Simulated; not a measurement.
# Bands of Ti₂CO₂ MXene bilayer along high-symmetry lines in an electric field

Ti₂CO₂ MXene bilayer, a = 3.014 Å in the plane. Calculated with the r²SCAN functional (a plane-wave cutoff of 500 eV and 18 × 18 × 1 k-points). The field stands at right angles to the layer. Each panel has its zero at its own valence-band top.

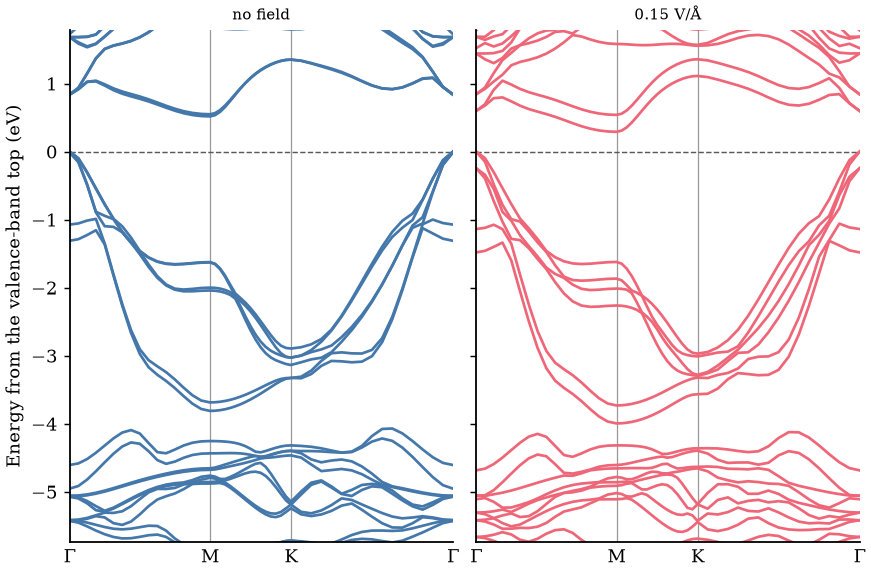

| field | gap on the path (eV) | smallest vertical gap (eV) | valence top | conduction bottom |
| --- | --- | --- | --- | --- |
| no field | 0.52 | 0.84 | Γ | M |
| 0.15 V/Å | 0.29 | 0.60 | Γ | M |

The gap on this path is largest with no field, 0.52 eV, and smallest with 0.15 V/Å, 0.29 eV.

Measured cost of the runs behind these results (r2SCAN-D4, Ti2CO2, 10 atoms, k-mesh 18×18×1, cutoff 500 eV), all on 4 threads of Arm Neoverse V2, shared host:

| run | wall time |
| --- | --- |
| SCF, bands and DOS | 77 s |
| SCF and bands | 52 s |
